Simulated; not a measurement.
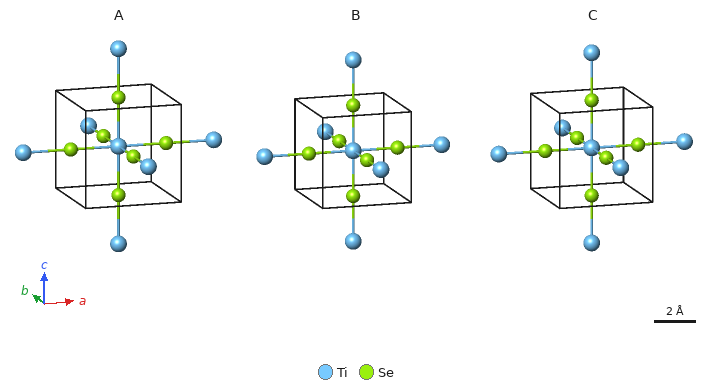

3 geometries from one relaxation of a crystal of TiSe$_{3}$ (a generated structure, set up in Pm-3m) (coarse preliminary run), in shuffled order. Style: ball-and-stick. Shown: the cell of the calculation, from a free direction.

These are results of an electronic-structure code, DFT PBE, scalar-relativistic, plane waves, PAW, not measurements. (plane-wave cutoff 420 eV; k-point mesh 4 × 4 × 4; occupations gaussian; smearing width 0.1 eV; collinear spin; cell and atoms relaxed; force threshold 0.04 eV/Å; at most 70 steps)

Question: Order the frames from highest to lowest energy.

Answer: B, C, A. They are steps 0, 1, 4, at +289 meV per atom, +34.2 meV per atom relative to the last. After 3 accepted moves (4 points after the start) the energy has fallen by 289 meV per atom. All forces vanish by symmetry, so only the cell relaxes. The pressure goes from 18.07 to 0.20 GPa. The SCF was repeated once at an unchanged geometry on a basis and grid sized afresh for the cell, which shifted the energy by 1.1 meV per atom at most. No atom moves by more than 0.005 Å relative to the cell. Cell: a = b = c 4.611 → 4.961 Å (+7.6 %). Volume +24.5 %. Near-neighbour distances that change, for instance: Se–Ti 2.306 → 2.481 Å. The space group stays Pm-3m (No. 221). The program noted that the starting moments weren't kept. The run may lie on a higher electronic state than the lowest, so the end point isn't shown to be the ground-state structure.

The PBE cell relaxation behind this (4 atoms in its input) needed 91 s on one thread of Intel Xeon at 2.5 GHz (Skylake/Cascade Lake), with a peak memory of 0.47 GiB. Launch command: `dft run input.yaml --threads 1 --pin off --max-ram 2560MiB --backend cpu --events-out ev --progress --plain --runs-dir out`. The host was shared, so the time is rough. The program was a development build.
